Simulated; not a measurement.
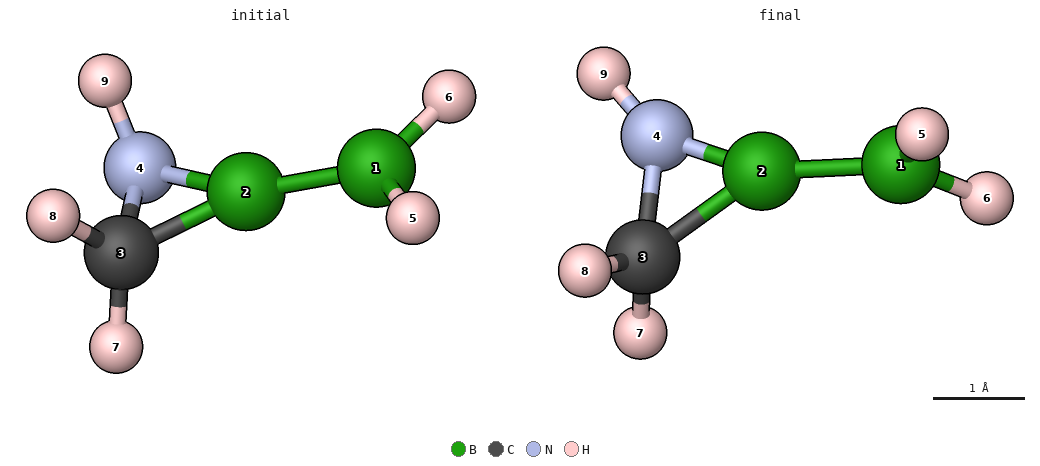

The structure of CH₅B₂N (coarse preliminary run) before (left) and after (right) a relaxation, at one scale.

Style: ball-and-stick. Shown at a tilt.

The start comes from a force field.

Level of theory: RKS PBE-D4/def2-SVP.

Input file:
```yaml
crystal:
  periodic: [false, false, false]
  atoms:
    - {symbol: B, position_ang: [-0.679700, 1.283300, -1.025000]}
    - {symbol: B, position_ang: [-0.231600, 0.087500, -0.059400]}
    - {symbol: C, position_ang: [0.618300, -1.148100, 0.264500]}
    - {symbol: N, position_ang: [-0.182400, -0.706600, 1.285100]}
    - {symbol: H, position_ang: [-0.252300, 1.452500, -2.128200]}
    - {symbol: H, position_ang: [-1.558100, 2.095200, -0.661500]}
    - {symbol: H, position_ang: [0.357500, -2.088000, -0.210900]}
    - {symbol: H, position_ang: [1.756700, -0.910800, 0.492100]}
    - {symbol: H, position_ang: [0.260000, -0.111300, 2.026300]}
basis:
  gaussian: {orbitals: def2-SVP}
hamiltonian: {xc: pbe, dispersion: d4}
relax: {f_tol: 0.03, max_steps: 200}
```

### What changed between the two?

The energy falls by 162.9 kJ/mol in 12 geometry steps. Largest force component: 4.4 eV/Å at the start, 0.0092 eV/Å at the end. The largest move after the best rigid fit is that of H6, 1.15 Å. By element the largest moves are H 1.15 Å, N 0.58 Å, B 0.24 Å, C 0.05 Å. Some distances before and after: B2–N4 1.562 → 1.365 Å, B2–C3 1.534 → 1.625 Å, C3–H8 1.185 → 1.109 Å, C3–N4 1.370 → 1.443 Å. Bond angles that change, for instance: B2–N4–H9 109.5° → 152.9°, C3–N4–H9 117.6° → 136.4°, B2–C3–N4 64.8° → 52.4°. Among other motions, torsion angles change about B1–B2 by about 85°. The run took roughly 16 core-seconds on a shared host.

Hardware used: 2 threads of Arm Neoverse V1. The machine was shared with other jobs. The program was a development build.
